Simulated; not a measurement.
GeLiO3 (charge −1)

```xyz
5

Ge    0.4656    0.8904    0.7375
Li    0.5051   -1.1251   -0.5642
O     1.6750    0.2661   -0.3852
O    -1.0631   -0.2060   -0.0491
O    -0.3746   -0.9325    1.0966
```

Geometry: B3LYP-D3(BJ)/def2-SVPD.

Computed with isolated molecule in a Gaussian basis; Kohn-Sham density functional theory, functional PBE0.

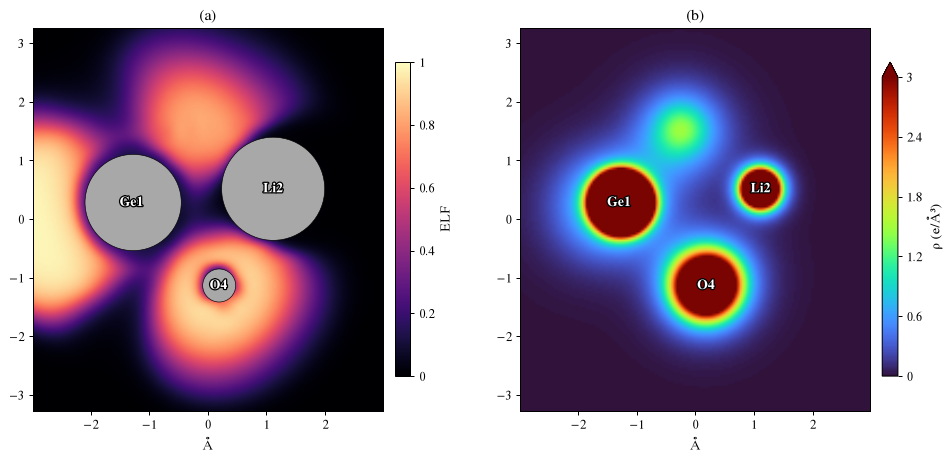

Figure 1. (a) electron localisation function; (b) total electron density on the plane of atoms Ge1, Li2 and O4. Grey discs cover the atomic cores in the ELF map.

What do the fields say about this system?

The plane passes through Ge, Li and O nuclei. Li–Ge (2.40 Å): ρ at the midpoint is about 0.26 e/Å³; the ELF is about 0.15 at the midpoint. Li–O (1.89 Å): ρ at the midpoint is about 0.43 e/Å³; the ELF peaks at about 0.85 in the valence shell of O, 0.5 Å from its nucleus, and falls to about 0.05 next to Li (a closed-shell, largely ionic contact). Ge–O (2.04 Å): the density is about 0.55 e/Å³ at the midpoint; the ELF peaks at about 0.85 in the valence shell of O, 0.6 Å from its nucleus, and is about 0.30 at the midpoint.

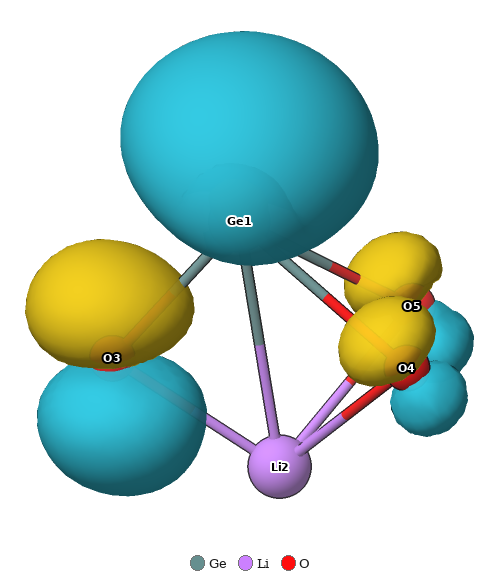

Figure 2. The HOMO−1 at ±0.15 Å⁻³ᐟ² (yellow and cyan are the two phases), seen at a tilt.

Where does this orbital lie, and at what energy?

It lies mainly on Ge1 (about 50 %) and O3 (about 35 %). Its energy is −1.37 eV.

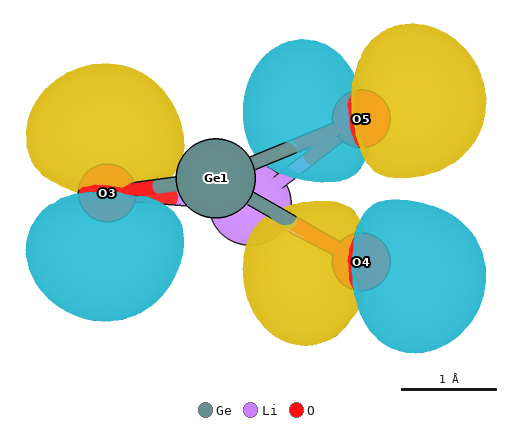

Figure 3. The HOMO at ±0.1 Å⁻³ᐟ² (yellow and cyan are the two phases), seen from one side.

What is the character of this orbital?

Its weight (Hirshfeld) is mainly on O4 (about 30 %), O5 (about 30 %) and O3 (about 30 %); largely a combination of lone pairs on O4, O5 and O3. Its energy is −1.17 eV.

Time and hardware: the run behind this (5 atoms in its input) took 6.3 s of wall time on 2 threads of Arm Neoverse V2. Launch command: `dft run input.yaml --threads 2 --pin off --max-ram 4350MiB --events-out events.jsonl --progress --plain --runs-dir runs`. The host was shared, so the time is rough. The program was a development build.
